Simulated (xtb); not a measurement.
# NH (imidogen) at GFN1-xTB

Aim: ionisation and attachment energies of NH (imidogen). 

The calculation is run with xtb 6.7.1 later snapshot.

6 further runs of the same task are left out: 6 set aside as unsound or not needed.

## Step 1: The system as given

NH has 2 atoms, charge 0, and is taken as a triplet. SMILES: `[NH]`. Geometry: optimised at GFN1-xTB.

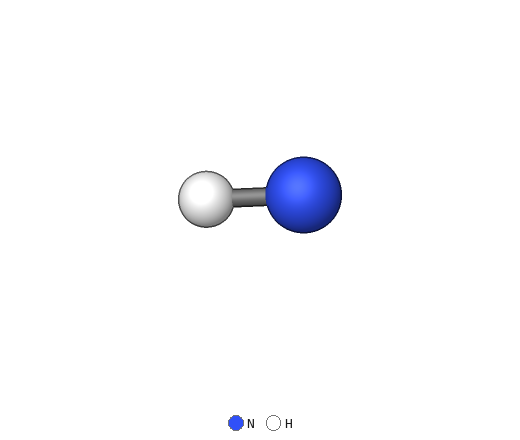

The structure, seen from a chosen angle (nitrogen blue, hydrogen white).

## Step 2: Charged excitations at GFN1-xTB

File input.xyz:

```xyz
2
start
N      0.00000     0.00000     0.00154
H      0.00000     0.00000     1.03467
```

On the command line:

```console
$ xtb input.xyz --vipea --gfn 1 --uhf 2 --acc 0.001 > xtb.out
```

The program printed:

```text
* xtb version 6.7.1
[...]
          :  # basis functions                   6          :
[...]
          :  # electrons                         6          :
[...]
          :  Hamiltonian                  GFN1-xTB          :
[...]
          :  net charge                          0          :
          :  unpaired electrons                  2          :
[...]
   *** convergence criteria satisfied after 8 iterations ***
[...]
         ::                     SUMMARY                     ::
         :::::::::::::::::::::::::::::::::::::::::::::::::::::
         :: total energy              -3.537341601031 Eh    ::
         :: gradient norm              0.000006950103 Eh/a0 ::
         :: HOMO-LUMO gap              8.714323513467 eV    ::
         ::.................................................::
         :: SCC energy                -3.552493261741 Eh    ::
         :: -> electrostatic           0.006319641262 Eh    ::
         :: repulsion energy           0.015226919170 Eh    ::
         :: dispersion energy         -0.000075258460 Eh    ::
         :: halogen bond corr.         0.000000000000 Eh    ::
         :: add. restraining           0.000000000000 Eh    ::
         :: total charge              -0.000000000000 e     ::
         :::::::::::::::::::::::::::::::::::::::::::::::::::::
[...]
         4        1.5000            0.0225261               0.6130 (HOMO)
         5                          0.2540929               6.9142 (LUMO)
[...]
     #   Z sym  total        # sym  WBO       # sym  WBO       # sym  WBO
 ---------------------------------------------------------------------------
     1   7      1.038 --     2      1.038
     2   1      1.038 --     1      1.038
 ---------------------------------------------------------------------------
[...]
          | TOTAL ENERGY               -3.747098665404 Eh   |
          | GRADIENT NORM               0.015890915188 Eh/α |
          | HOMO-LUMO GAP               6.301253385973 eV   |
           -------------------------------------------------
[...]
```

Standard error:

```text
normal termination of xtb
```

It took 0.018 s on 1 thread of Arm Neoverse V1, shared host.

## Step 3: Summary of results

At GFN1-xTB:

```
                                  quantity         value
                              total energy   -3.53734 Eh
                         dispersion energy  -0.20 kJ/mol
vertical ionisation energy (program's own)      13.47 eV
vertical electron affinity (program's own)       0.86 eV
```
